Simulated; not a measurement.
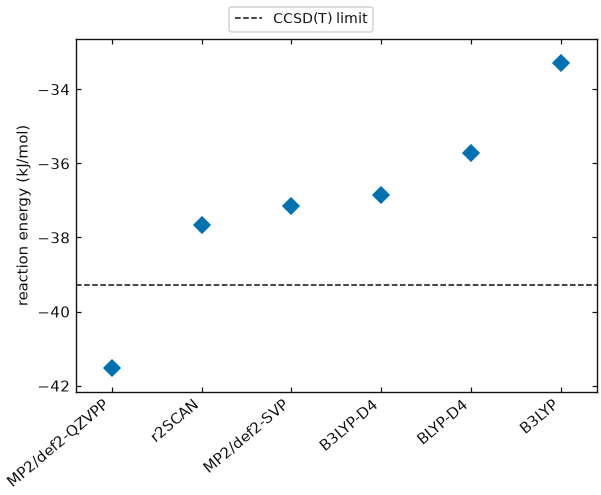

Electronic reaction energy of CH₆OSi₂ ([SiH3][SiH]1CO1) + GeH₄S₂ (S[S][GeH3]) → CH₄OS₂Si (SS[SiH]1CO1) + GeSiH₆ ([SiH3][GeH3]) (SMILES in brackets) at several levels (functionals in def2-TZVPP unless a basis is named), isolated molecules at PBE0-D4 triple-zeta geometries, minima by their frequencies, no zero-point or thermal terms. The line is frozen-core CCSD(T) at the basis limit (MP2 extrapolated from triple and quadruple zeta, plus CCSD(T) less MP2 in a smaller set). No dispersion term is added to r2SCAN and B3LYP. The distance of MP2/def2-QZVPP and MP2/def2-SVP to the limit includes basis error.

Q: Which level comes closest to the line (CCSD(T) limit), and which misses most?

A: Closest r2SCAN (−37.7 kJ/mol), against −39.3 kJ/mol; farthest B3LYP (−33.3 kJ/mol).

Q: What range do the values span, the line included?

A: From −41.5 kJ/mol (MP2/def2-QZVPP) to −33.3 kJ/mol (B3LYP).

Note: no scalar relativity up to krypton; outer-core shells are correlated without core-valence functions, which makes the correlated values less sure; one conformer of each flexible molecule.
